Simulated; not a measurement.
**2 CH2O: molecular dynamics**

Purpose: to follow the two partners and see whether they stay together, part or react. The start is relaxed first. Runs: 250 steps of 0.25 fs under a Langevin thermostat at 700 K; 250 steps of 0.5 fs under a Nosé-Hoover thermostat at 1000 K. SMILES of the start: C=O.C=O.

Method: RKS PBE0/def2-SVP.

## (1) The structure to begin with

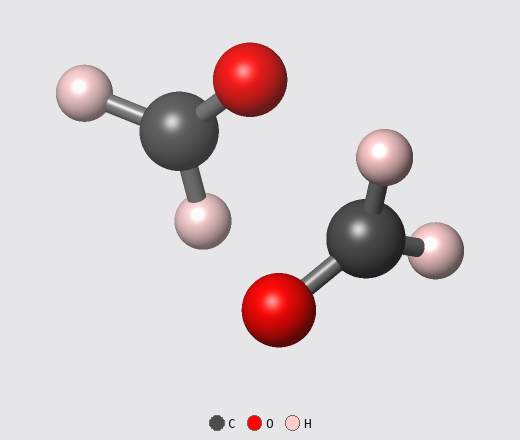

The starting structure, seen from a free direction (carbon dark grey, oxygen red, hydrogen pink).

As a file:

```xyz
8

C    -0.0813    0.0424   -1.5759
O     0.6955   -0.4784   -0.8309
H    -1.1631    0.0829   -1.3725
H     0.2287    0.5290   -2.5142
C     0.0836   -0.0457    1.5663
O    -0.2718    1.0879    1.4252
H    -0.6177   -0.8932    1.5203
H     1.1262   -0.3248    1.7817
```

## (2) Relaxing the start

The input, input.yaml:

```yaml
crystal:
  periodic: [false, false, false]
  atoms:
    - { symbol: C, position_ang: [-0.0813, 0.0424, -1.5759] }
    - { symbol: O, position_ang: [0.6955, -0.4784, -0.8309] }
    - { symbol: H, position_ang: [-1.1631, 0.0829, -1.3725] }
    - { symbol: H, position_ang: [0.2287, 0.529, -2.5142] }
    - { symbol: C, position_ang: [0.0836, -0.0457, 1.5663] }
    - { symbol: O, position_ang: [-0.2718, 1.0879, 1.4252] }
    - { symbol: H, position_ang: [-0.6177, -0.8932, 1.5203] }
    - { symbol: H, position_ang: [1.1262, -0.3248, 1.7817] }
basis:
  gaussian: { orbitals: def2-SVP }
hamiltonian:
  xc: pbe0
relax:
  f_tol: 0.02
  max_steps: 40
```

Command:

```sh
dft run input.yaml --threads 2 --pin off --max-ram 3072MiB --backend cpu --events-out ev --progress --plain --runs-dir out
```

Log (excerpt; [...] marks lines left out):

```text
Warning: RAYON_NUM_THREADS=2 ignored (pool sized by the plan → 2); use --threads N
[...]
Functional definition: PBE0
[...]
830 factors; integrals over basis functions are off by at most 4.5e-4 eV
[...]
mean field -6219.71035585 eV, -228.5701397064 hartree, gradient 6.4e-5 eV, S^2 0.000000; 0 other end points of the search recorded, 0 dependent functions left out
[...]
reference -6219.71037454 eV, -228.5701403931 hartree; 16, 16 occupied and 60, 60 virtual orbitals, 830 factors
relax step   1: F+E_penalty+E_count = -6219.71035585 eV  Δ(F+E_penalty+E_count) = +0.000e0 eV  max|allowed force component| = 5.175e-1 eV/Å  Δτ_max = 0.0000 Å  (24 SCF iters, accepted)
[...]
relax step   4: F+E_penalty+E_count = -6219.68397099 eV  Δ(F+E_penalty+E_count) = +9.565e-2 eV  max|allowed force component| = 1.847e0 eV/Å  Δτ_max = 0.0932 Å  (30 SCF iters, rejected (line search))
[...]
relax step   7: F+E_penalty+E_count = -6219.81758649 eV  Δ(F+E_penalty+E_count) = -1.311e-2 eV  max|allowed force component| = 2.804e-1 eV/Å  Δτ_max = 0.1476 Å  (31 SCF iters, accepted)
[...]
relax step  10: F+E_penalty+E_count = -6219.85484956 eV  Δ(F+E_penalty+E_count) = -7.071e-3 eV  max|allowed force component| = 3.990e-1 eV/Å  Δτ_max = 0.1945 Å  (30 SCF iters, accepted)
[...]
relax step  13: F+E_penalty+E_count = -6219.86863597 eV  Δ(F+E_penalty+E_count) = -7.751e-4 eV  max|allowed force component| = 6.168e-2 eV/Å  Δτ_max = 0.0560 Å  (26 SCF iters, accepted)
[...]
relax step  14: F+E_penalty+E_count = -6219.86959691 eV  Δ(F+E_penalty+E_count) = -9.609e-4 eV  max|allowed force component| = 4.732e-3 eV/Å  Δτ_max = 0.0434 Å  (25 SCF iters, accepted)
830 factors; integrals over basis functions are off by at most 4.3e-4 eV
mean field -6219.86959691 eV, -228.5759917075 hartree, gradient 6.1e-5 eV, S^2 0.000000; 1 other end points of the search recorded, 0 dependent functions left out
[...]
reference -6219.86961575 eV, -228.5759923998 hartree; 16, 16 occupied and 60, 60 virtual orbitals, 830 factors
Total energy: -6219.86961575 eV, -228.5759923998 hartree
Atom 0 at    -0.007832     0.106080    -1.550135 Å, force    -0.000292    -0.000875    -0.003149 eV/Å
Atom 1 at     0.628451    -0.712081    -0.944456 Å, force    -0.004732    -0.000724    -0.001452 eV/Å
Atom 2 at    -0.641597     0.860625    -1.024594 Å, force     0.001643     0.000891    -0.000004 eV/Å
Atom 3 at     0.005000     0.148739    -2.666345 Å, force     0.002611     0.000307     0.003848 eV/Å
Atom 4 at     0.004746    -0.100976     1.538876 Å, force     0.002775    -0.000828     0.000740 eV/Å
Atom 5 at    -0.702670     0.844082     1.317815 Å, force    -0.003071    -0.000254     0.000350 eV/Å
Atom 6 at    -0.389463    -1.143884     1.612737 Å, force     0.001296     0.000000     0.000217 eV/Å
Atom 7 at     1.103465    -0.002486     1.716103 Å, force    -0.000229     0.001483    -0.000550 eV/Å
Dipole moment:     0.044887    -0.065257    -0.238524 e Å
```

Wall time 29 s (2 threads of Arm Neoverse N1, shared host); peak memory 0.14 GiB.

The steps of the relaxation:

```tsv
step	energy from step 1 (eV)	largest force component (eV/Å)
1	0.0000	0.5175
2	-0.0693	0.6325
3x	0.5130	4.2846
4x	0.0264	1.8467
5	-0.0812	0.4543
6	-0.0941	0.1705
7	-0.1072	0.2804
8	-0.1146	0.3590
9	-0.1374	0.1342
10	-0.1445	0.3990
11x	0.0697	1.6108
12	-0.1575	0.0407
13	-0.1583	0.0617
14	-0.1592	0.0047
```

Step 1 is the start. 3 steps were tried and not accepted (marked x).

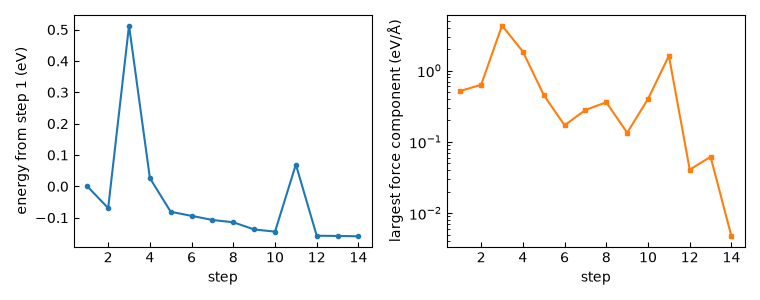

Energy and largest force along the relaxation.

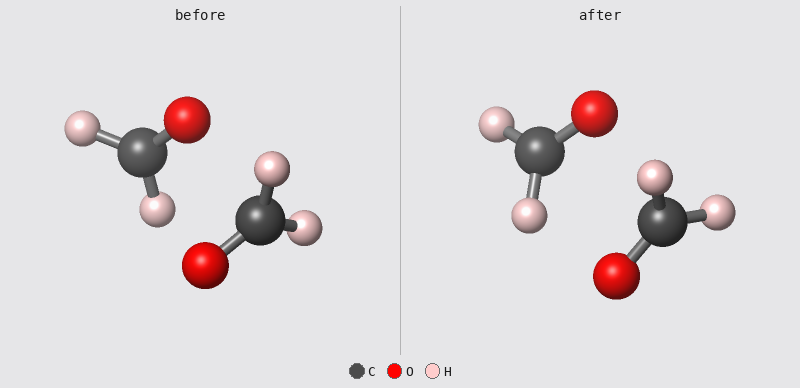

Before and after, at one scale.

After: Bond lengths: C1–O2 1.200 Å, C1–H3 1.117 Å, C1–H4 1.117 Å, C5–O6 1.201 Å, C5–H7 1.117 Å, C5–H8 1.117 Å. Angles: O2–C1–H3 121.6°, O2–C1–H4 121.6°, H3–C1–H4 116.8°, O6–C5–H7 122.6°, O6–C5–H8 122.6°, H7–C5–H8 114.8°.

## (3) Run 1

250 steps of 0.25 fs under a Langevin thermostat at 700 K, from the relaxed start.

The input, input.yaml:

```yaml
crystal:
  periodic: [false, false, false]
  atoms:
    - { symbol: C, position_ang: [-0.007832, 0.10608, -1.550135] }
    - { symbol: O, position_ang: [0.628451, -0.712081, -0.944456] }
    - { symbol: H, position_ang: [-0.641597, 0.860625, -1.024594] }
    - { symbol: H, position_ang: [0.005, 0.148739, -2.666345] }
    - { symbol: C, position_ang: [0.004746, -0.100976, 1.538876] }
    - { symbol: O, position_ang: [-0.70267, 0.844082, 1.317815] }
    - { symbol: H, position_ang: [-0.389463, -1.143884, 1.612737] }
    - { symbol: H, position_ang: [1.103465, -0.002486, 1.716103] }
basis:
  gaussian: { orbitals: def2-SVP }
hamiltonian:
  xc: pbe0
md:
  timestep: 0.25
  n_steps: 250
  ensemble: nvt_langevin
  temperature: 700.0
  initial_velocities: maxwell_boltzmann
  seed: 784344
  friction: 0.01
```

Command:

```sh
dft run input.yaml --threads 2 --pin off --max-ram 3072MiB --backend cpu --events-out ev --progress --plain --runs-dir out
```

Log (excerpt; [...] marks lines left out):

```text
Warning: RAYON_NUM_THREADS=2 ignored (pool sized by the plan → 2); use --threads N
[...]
Functional definition: PBE0
[...]
834 factors; integrals over basis functions are off by at most 5.1e-4 eV
[...]
mean field -6219.86960231 eV, -228.5759919060 hartree, gradient 4.4e-5 eV, S^2 0.000000; 0 other end points of the search recorded, 0 dependent functions left out
[...]
reference -6219.86962123 eV, -228.5759926011 hartree; 16, 16 occupied and 60, 60 virtual orbitals, 834 factors
md step     0: t =     0.00 fs  T =   612.5 K  F+E_penalty+E_count = -6219.86960231 eV  E_kin = 0.633374 eV  (24 SCF iters)
[...]
md step    30: t =     7.50 fs  T =   348.3 K  F+E_penalty+E_count = -6219.61791712 eV  E_kin = 0.360144 eV  (27 SCF iters)
[...]
md step    60: t =    15.00 fs  T =   368.5 K  F+E_penalty+E_count = -6219.52670944 eV  E_kin = 0.381068 eV  (27 SCF iters)
[...]
md step    90: t =    22.50 fs  T =   315.6 K  F+E_penalty+E_count = -6219.38639358 eV  E_kin = 0.326309 eV  (28 SCF iters)
[...]
md step   120: t =    30.00 fs  T =   543.1 K  F+E_penalty+E_count = -6219.45986127 eV  E_kin = 0.561633 eV  (27 SCF iters)
md step   121: t =    30.25 fs  T =   542.8 K  F+E_penalty+E_count = -6219.45723859 eV  E_kin = 0.561252 eV  (27 SCF iters)
md step   122: t =    30.50 fs  T =   536.1 K  F+E_penalty+E_count = -6219.45806095 eV  E_kin = 0.554355 eV  (27 SCF iters)
```

## (4) The output, continued: dynamics from the start

Output, continued (excerpt; [...] marks lines left out):

```text
md step   123: t =    30.75 fs  T =   532.3 K  F+E_penalty+E_count = -6219.46326008 eV  E_kin = 0.550461 eV  (27 SCF iters)
[...]
md step   155: t =    38.75 fs  T =   562.5 K  F+E_penalty+E_count = -6219.57971150 eV  E_kin = 0.581621 eV  (27 SCF iters)
[...]
md step   187: t =    46.75 fs  T =   613.4 K  F+E_penalty+E_count = -6219.62063154 eV  E_kin = 0.634302 eV  (27 SCF iters)
[...]
md step   219: t =    54.75 fs  T =   716.6 K  F+E_penalty+E_count = -6219.55518788 eV  E_kin = 0.741012 eV  (27 SCF iters)
[...]
md step   249: t =    62.25 fs  T =   843.6 K  F+E_penalty+E_count = -6219.57783874 eV  E_kin = 0.872308 eV  (27 SCF iters)
[...]
md step   250: t =    62.50 fs  T =   826.8 K  F+E_penalty+E_count = -6219.56548988 eV  E_kin = 0.854973 eV  (26 SCF iters)
Total energy: -6219.56550952 eV, -228.5648167019 hartree
Atom 0 at     0.418113     0.085705    -1.482405 Å, force    -1.028148     1.220838     0.276291 eV/Å
Atom 1 at     0.709280    -0.896294    -0.862454 Å, force     0.162572     0.187731    -0.489164 eV/Å
Atom 2 at    -0.583797     0.643829    -1.375132 Å, force     0.576738    -0.831432     0.102244 eV/Å
Atom 3 at     1.079285     0.677699    -2.176498 Å, force     0.379863    -0.650733     0.031072 eV/Å
Atom 4 at    -0.444391    -0.221928     2.005289 Å, force     0.743328     2.033732    -2.022302 eV/Å
Atom 5 at    -0.821722     0.587399     1.154581 Å, force     0.576867    -1.906777     2.418755 eV/Å
Atom 6 at    -0.848013    -1.244610     2.113263 Å, force    -0.506429    -0.123025     0.032675 eV/Å
Atom 7 at     0.490053    -0.032141     2.648041 Å, force    -0.904791     0.069666    -0.349572 eV/Å
Dipole moment:     0.033509     0.046720     0.103823 e Å
```

It took 7.4 min on 2 threads of Arm Neoverse N1, shared host; peak memory 0.14 GiB.

## (5) Frames and traces

One step in 13; energies are changes from step 0:

```tsv
time (fs)	T (K)	potential energy change (meV/atom)	closest contact of the partners (Å)
0.0	612	0.0	2.34
3.2	391	22.8	2.30
6.5	361	24.8	2.25
9.8	389	27.9	2.28
13.0	445	37.8	2.18
16.2	423	38.4	2.12
19.5	313	58.6	2.09
22.8	322	60.0	2.12
26.0	513	55.7	2.17
29.2	577	48.8	2.23
32.5	654	35.7	2.30
35.8	674	34.6	2.31
39.0	546	36.9	2.32
42.2	485	40.0	2.34
45.5	672	21.5	2.36
48.8	659	32.3	2.39
52.0	593	45.2	2.38
55.2	740	37.0	2.37
58.5	692	49.9	2.43
61.8	832	34.7	2.52
62.5	827	38.0	2.54
```

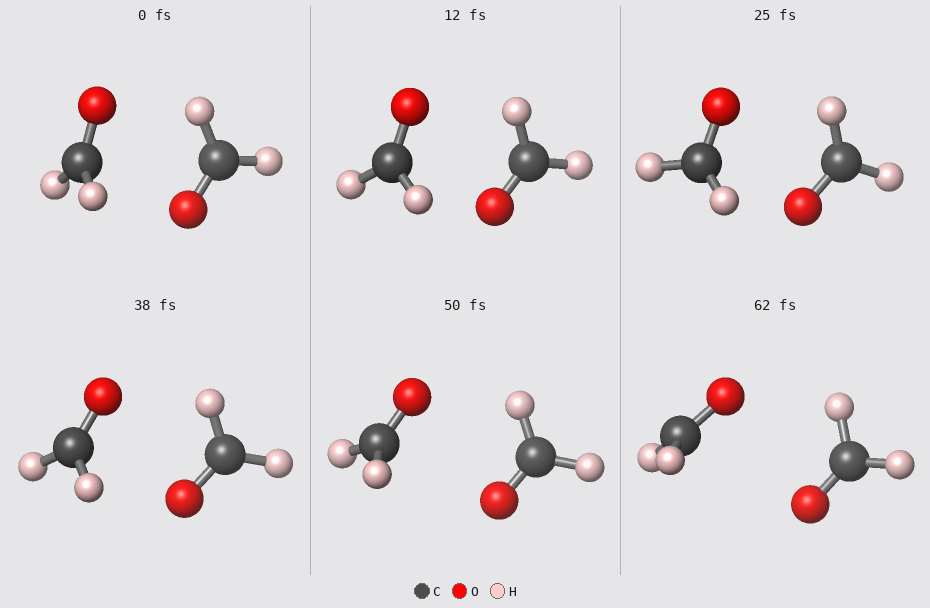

The system at six times, viewed from a chosen angle. Sticks join atoms within a bonding distance in each frame.

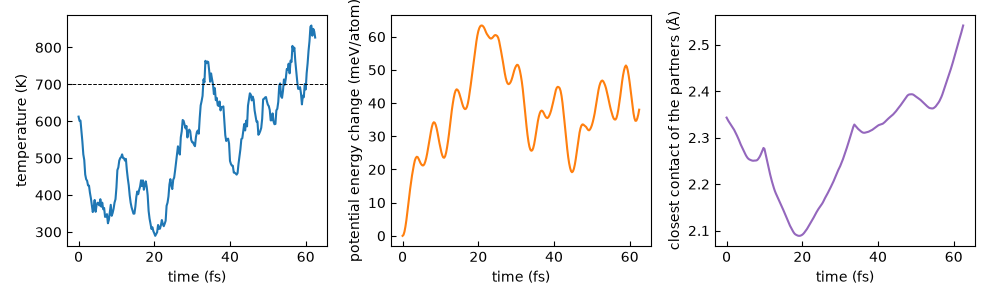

Traces against time; each panel has its own scale. The dashed line is the set temperature.

## (6) Snapshots as a file

Extended XYZ, with forces in eV/Å:

```xyz
8
time_fs=7.8 T=323 dE=0.2630
C     0.031    0.138   -1.545   -0.489   -0.567    2.439
O     0.613   -0.689   -0.876   -0.186    0.435   -1.087
H    -0.608    0.904   -0.980    0.495   -0.254   -0.811
H     0.010    0.085   -2.633    0.140    0.222   -0.818
C    -0.040   -0.144    1.521    2.947    1.144   -1.356
O    -0.698    0.819    1.267   -1.265    0.354    0.338
H    -0.408   -1.139    1.779   -0.459   -0.649    0.396
H     1.108   -0.031    1.334   -1.183   -0.685    0.900
8
time_fs=15.5 T=410 dE=0.3273
C     0.048    0.115   -1.512    0.087    1.295   -2.021
O     0.606   -0.654   -0.813    0.561   -1.598    0.529
H    -0.490    1.006   -1.171   -0.596    0.292    0.715
H     0.137    0.081   -2.631   -0.057   -0.299    0.019
C    -0.061   -0.178    1.491   -0.863   -0.768    0.941
O    -0.731    0.785    1.231    0.019   -0.302    0.279
H    -0.425   -1.135    2.034   -0.279    0.950   -0.487
H     0.987   -0.290    1.256    1.128    0.429    0.025
8
time_fs=23.5 T=379 dE=0.4759
C     0.075    0.131   -1.514    2.329   -2.002    0.656
O     0.624   -0.673   -0.758   -1.442    1.361   -1.895
H    -0.472    1.028   -1.147   -0.226   -0.251    0.023
H     0.282   -0.038   -2.616   -0.604    0.533    0.395
C    -0.083   -0.227    1.506   -2.149    1.350    1.702
O    -0.770    0.733    1.214    0.956   -0.389   -0.390
H    -0.617   -0.948    2.204    0.874   -0.487   -0.598
H     0.993   -0.313    1.315    0.262   -0.115    0.107
8
time_fs=31.2 T=571 dE=0.3860
C     0.193    0.106   -1.499   -2.666    1.942   -1.633
O     0.629   -0.675   -0.756    2.040   -2.716    1.706
H    -0.539    0.876   -1.143    0.256    0.338   -0.017
H     0.286    0.015   -2.592    0.502    0.155   -0.651
C    -0.169   -0.247    1.604    2.712   -0.285    0.382
O    -0.784    0.669    1.188   -1.483    1.512   -0.508
H    -0.652   -1.056    2.193    0.121   -0.429    0.032
H     0.993   -0.254    1.440   -1.483   -0.516    0.689
8
time_fs=39.0 T=546 dE=0.2954
C     0.223    0.128   -1.496    1.209   -1.998    1.927
O     0.684   -0.739   -0.742   -0.890    1.850   -2.333
H    -0.511    0.864   -1.123   -0.217    0.124    0.127
H     0.535    0.237   -2.562    0.084   -0.207    0.058
C    -0.222   -0.265    1.729    0.905    0.021   -1.589
O    -0.821    0.628    1.164    0.418   -0.999    1.466
H    -0.631   -1.239    2.099   -0.834    0.404    0.180
H     0.918   -0.361    1.767   -0.674    0.805    0.164
8
time_fs=47.0 T=599 dE=0.2594
C     0.278    0.112   -1.448    0.316    1.992   -2.467
O     0.703   -0.755   -0.790    0.980   -2.396    1.779
H    -0.570    0.744   -1.172   -0.700    0.326    0.327
H     0.800    0.390   -2.424   -0.426   -0.048    0.260
C    -0.252   -0.264    1.807   -2.820   -0.600   -0.812
O    -0.842    0.576    1.189    0.297    0.825    0.059
H    -0.828   -1.174    2.078    0.271   -0.437    0.349
H     0.760   -0.233    2.110    2.082    0.338    0.505
8
time_fs=54.8 T=717 dE=0.3144
C     0.341    0.128   -1.476   -0.307   -1.925    2.266
O     0.711   -0.831   -0.813   -0.198    1.178   -1.087
H    -0.650    0.600   -1.164    0.797    0.171   -0.744
H     0.986    0.486   -2.292   -0.154    0.489   -0.497
C    -0.342   -0.252    1.879    0.279   -0.206    2.228
O    -0.843    0.577    1.192   -0.209    0.370   -0.613
H    -0.905   -1.196    2.212    0.597    0.391   -0.573
H     0.638   -0.044    2.482   -0.803   -0.469   -0.980
8
time_fs=62.5 T=827 dE=0.3041
C     0.418    0.086   -1.482   -1.028    1.221    0.276
O     0.709   -0.896   -0.863    0.163    0.188   -0.489
H    -0.584    0.644   -1.375    0.577   -0.831    0.102
H     1.079    0.678   -2.176    0.380   -0.651    0.031
C    -0.444   -0.222    2.005    0.743    2.034   -2.022
O    -0.822    0.587    1.155    0.577   -1.907    2.419
H    -0.848   -1.245    2.113   -0.506   -0.123    0.033
H     0.490   -0.032    2.648   -0.905    0.070   -0.350
```

Reading of run 1. Against a set 700 K the second half averages 653 K with a spread of 92 K. No bond forms or breaks. The partners' closest contact goes from 2.34 to 2.54 Å: they stay in touch over this short run.

## (7) Run 2

250 steps of 0.5 fs under a Nosé-Hoover thermostat at 1000 K, from the relaxed start.

input.yaml: that of step 3 with these lines changed.

```diff
@@ -16,8 +16,8 @@
 md:
-  timestep: 0.25
+  timestep: 0.5
   n_steps: 250
-  ensemble: nvt_langevin
-  temperature: 700.0
+  ensemble: nvt_nose_hoover
+  temperature: 1000.0
   initial_velocities: maxwell_boltzmann
-  seed: 784344
-  friction: 0.01
+  seed: 542206
+  nose_hoover: { tau: 300.0, chain_length: 5 }
```

Command:

```sh
dft run input.yaml --threads 2 --pin off --max-ram 3072MiB --backend cpu --events-out ev --progress --plain --runs-dir out
```

Log (excerpt; [...] marks lines left out):

```text
Warning: RAYON_NUM_THREADS=2 ignored (pool sized by the plan → 2); use --threads N
[...]
Functional definition: PBE0
[...]
834 factors; integrals over basis functions are off by at most 5.1e-4 eV
[...]
mean field -6219.86960231 eV, -228.5759919060 hartree, gradient 4.4e-5 eV, S^2 0.000000; 0 other end points of the search recorded, 0 dependent functions left out
[...]
reference -6219.86962123 eV, -228.5759926011 hartree; 16, 16 occupied and 60, 60 virtual orbitals, 834 factors
md step     0: t =     0.00 fs  T =  1000.0 K  F+E_penalty+E_count = -6219.86960231 eV  E_kin = 0.775560 eV  conserved = -6219.09404232 eV  (24 SCF iters)
[...]
md step    18: t =     9.00 fs  T =   419.3 K  F+E_penalty+E_count = -6219.41197154 eV  E_kin = 0.325173 eV  conserved = -6219.08693041 eV  (27 SCF iters)
[...]
md step    36: t =    18.00 fs  T =   529.4 K  F+E_penalty+E_count = -6219.50158859 eV  E_kin = 0.410607 eV  conserved = -6219.09161380 eV  (26 SCF iters)
[...]
md step    54: t =    27.00 fs  T =   614.2 K  F+E_penalty+E_count = -6219.56683113 eV  E_kin = 0.476365 eV  conserved = -6219.09178986 eV  (27 SCF iters)
[...]
md step    72: t =    36.00 fs  T =   334.6 K  F+E_penalty+E_count = -6219.34409978 eV  E_kin = 0.259513 eV  conserved = -6219.08701776 eV  (26 SCF iters)
md step    73: t =    36.50 fs  T =   325.1 K  F+E_penalty+E_count = -6219.33664637 eV  E_kin = 0.252114 eV  conserved = -6219.08701600 eV  (26 SCF iters)
md step    74: t =    37.00 fs  T =   373.7 K  F+E_penalty+E_count = -6219.37545163 eV  E_kin = 0.289862 eV  conserved = -6219.08813112 eV  (26 SCF iters)
```

## (8) More of the same log: dynamics from the start

Output, continued (excerpt; [...] marks lines left out):

```text
md step    75: t =    37.50 fs  T =   459.4 K  F+E_penalty+E_count = -6219.44340122 eV  E_kin = 0.356316 eV  conserved = -6219.08969561 eV  (26 SCF iters)
[...]
md step    99: t =    49.50 fs  T =   569.6 K  F+E_penalty+E_count = -6219.52813936 eV  E_kin = 0.441773 eV  conserved = -6219.09128183 eV  (27 SCF iters)
[...]
md step   123: t =    61.50 fs  T =   701.0 K  F+E_penalty+E_count = -6219.62771091 eV  E_kin = 0.543704 eV  conserved = -6219.09214035 eV  (27 SCF iters)
[...]
md step   147: t =    73.50 fs  T =   529.6 K  F+E_penalty+E_count = -6219.48864857 eV  E_kin = 0.410700 eV  conserved = -6219.09005416 eV  (27 SCF iters)
[...]
md step   171: t =    85.50 fs  T =   400.9 K  F+E_penalty+E_count = -6219.38323056 eV  E_kin = 0.310949 eV  conserved = -6219.08874625 eV  (27 SCF iters)
md step   172: t =    86.00 fs  T =   376.2 K  F+E_penalty+E_count = -6219.36345533 eV  E_kin = 0.291763 eV  conserved = -6219.08829916 eV  (27 SCF iters)
```

## (9) The log goes on: dynamics from the start

The log, continued (excerpt; [...] marks lines left out):

```text
md step   173: t =    86.50 fs  T =   380.4 K  F+E_penalty+E_count = -6219.36638931 eV  E_kin = 0.294996 eV  conserved = -6219.08813949 eV  (27 SCF iters)
[...]
md step   192: t =    96.00 fs  T =   595.6 K  F+E_penalty+E_count = -6219.53142457 eV  E_kin = 0.461934 eV  conserved = -6219.09044351 eV  (27 SCF iters)
[...]
md step   211: t =   105.50 fs  T =   684.4 K  F+E_penalty+E_count = -6219.59647416 eV  E_kin = 0.530755 eV  conserved = -6219.09079157 eV  (26 SCF iters)
[...]
md step   230: t =   115.00 fs  T =   439.6 K  F+E_penalty+E_count = -6219.39871695 eV  E_kin = 0.340968 eV  conserved = -6219.08784457 eV  (27 SCF iters)
[...]
md step   249: t =   124.50 fs  T =   598.1 K  F+E_penalty+E_count = -6219.51815896 eV  E_kin = 0.463865 eV  conserved = -6219.09014140 eV  (27 SCF iters)
[...]
md step   250: t =   125.00 fs  T =   493.9 K  F+E_penalty+E_count = -6219.43600785 eV  E_kin = 0.383048 eV  conserved = -6219.08909934 eV  (25 SCF iters)
Total energy: -6219.43602731 eV, -228.5600583186 hartree
Atom 0 at     0.078957     0.121176    -1.802322 Å, force     0.064973     2.829779     2.696299 eV/Å
Atom 1 at     0.667073    -0.763043    -1.285097 Å, force     0.870471    -1.976787     0.165152 eV/Å
Atom 2 at     0.024990     1.105047    -1.142044 Å, force    -0.432479    -0.912302    -1.630848 eV/Å
Atom 3 at    -0.412664     0.054784    -2.762617 Å, force    -0.523196     0.046152    -1.135680 eV/Å
Atom 4 at    -0.049178     0.033046     2.015397 Å, force    -1.280729    -1.193491     3.583211 eV/Å
Atom 5 at    -0.761225     0.751299     1.410980 Å, force    -0.474337     1.283902    -1.512434 eV/Å
Atom 6 at    -0.258474    -0.098389     3.177354 Å, force     0.764441     0.256182    -1.320791 eV/Å
Atom 7 at     0.648327    -0.693771     1.620071 Å, force     1.010857    -0.333435    -0.844910 eV/Å
Dipole moment:     0.041289     0.030606    -0.005887 e Å
```

Wall time 7.1 min (2 threads of Arm Neoverse N1, shared host); peak memory 0.17 GiB.

(Part 1 of 2 ends here.)
